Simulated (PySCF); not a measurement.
# Atomic calculation for Mg

- system: Mg, configuration 1s2 2s2 2p6 3d2, multiplicity 3.
- method: unrestricted TPSS, def2-QZVPPD, non-relativistic, point nucleus (PySCF)

Input:
```python
from pyscf import gto, scf, dft, mp, cc
import basis_set_exchange as bse
mol = gto.M(atom="Mg 0 0 0", charge=0, spin=2, symmetry="D2h",
            basis=gto.basis.parse(bse.get_basis("def2-QZVPPD", elements=["Mg"], fmt="nwchem")))
mf = dft.UKS(mol, xc="TPSS")
mf.irrep_nelec = {'Ag': (3, 2), 'B1g': (1, 0), 'B1u': (1, 1), 'B2u': (1, 1), 'B3u': (1, 1)}
mf.kernel()
```

The script is an equivalent of what the driver set up; the driver started from orbitals of its own, so the log can be shorter than this script's would be, and it computed the properties (radii, ⟨L²⟩, response) afterwards. It held the occupations shell by shell, which the script's counts by irreducible representation don't always enforce.

The program's output (extracts):
```
damping factor = 0
level_shift factor = 0
DIIS = <class 'pyscf.scf.diis.CDIIS'>
diis_start_cycle = 1
diis_space = 10
diis_damp = 0
SCF conv_tol = 1e-09
SCF conv_tol_grad = None
number electrons alpha = 7  beta = 5
XC functionals = TPSS
    J. Tao, J. P. Perdew, V. N. Staroverov, and G. E. Scuseria.,  Phys. Rev. Lett. 91, 146401 (2003)
    J. P. Perdew, J. Tao, V. N. Staroverov, and G. E. Scuseria.,  J. Chem. Phys. 120, 6898 (2004)
    J. Tao, J. P. Perdew, V. N. Staroverov, and G. E. Scuseria.,  Phys. Rev. Lett. 91, 146401 (2003)
    J. P. Perdew, J. Tao, V. N. Staroverov, and G. E. Scuseria.,  J. Chem. Phys. 120, 6898 (2004)
cycle= 1 E= -199.599227480661  delta_E= -0.00187  |g|= 0.0323  |ddm|= 0.0603
cycle= 2 E= -199.599356235875  delta_E= -0.000129  |g|= 0.0182  |ddm|= 0.0365
cycle= 3 E= -199.599416876097  delta_E= -6.06e-05  |g|= 6.08e-05  |ddm|= 0.0164
cycle= 4 E= -199.599417128823  delta_E= -2.53e-07  |g|= 0.000132  |ddm|= 0.019
cycle= 5 E= -199.599416828399  delta_E= 3e-07  |g|= 2.06e-06  |ddm|= 0.0138
cycle= 6 E= -199.59941682833  delta_E= 6.93e-11  |g|= 3.37e-08  |ddm|= 0.000206
converged SCF energy = -199.59941682833  <S^2> = 2.0000028  2S+1 = 3.0000019
```

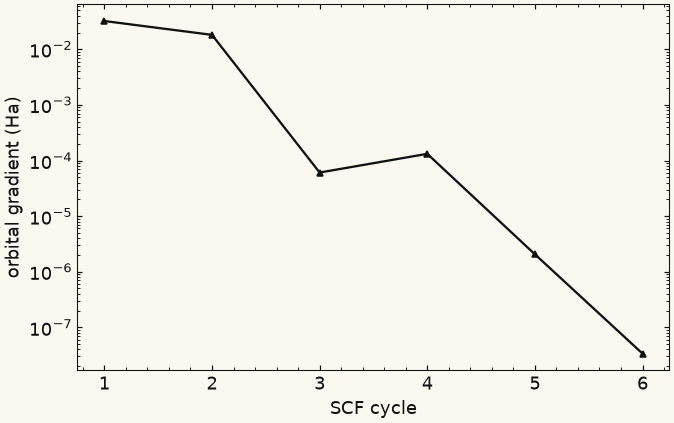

Figure 1. Convergence: orbital gradient against the SCF cycle. The residual comes down, with one marked jump up, by a factor of about 2, at step 4. It goes from 0.032 to 3.4×10⁻⁸ in 6 steps.

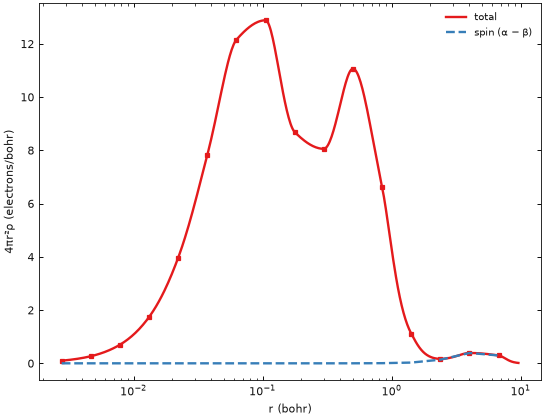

Figure 2. Spherically averaged radial density 4πr²ρ of the mean field and its spin part; markers are the stored points, which are sparse, and the line is a monotone interpolation between them. The largest stored value is 12.9 electrons/bohr at r = 0.11 bohr. Root-mean-square radii of the shells: 1s 0.152, 2s 0.761, 2p 0.773, 3d 5.45 bohr.

Key numbers:

```
      quantity                      value
       outcome                  converged
  total energy        −199.599417 hartree
kinetic energy         198.929884 hartree
          ⟨S²⟩                      2.000
          ⟨L²⟩                      12.00
SCF iterations                          6
      hardware  1 CPU thread, shared host
      CPU time    3.4 s (integrals apart)
```

Remarks:

The driver held the occupations shell by shell, and empty s and p levels lie below the filled 3d. The script shown fixes the counts by irreducible representation only, so by itself it can fall to another configuration. This is not the ground configuration of the species.
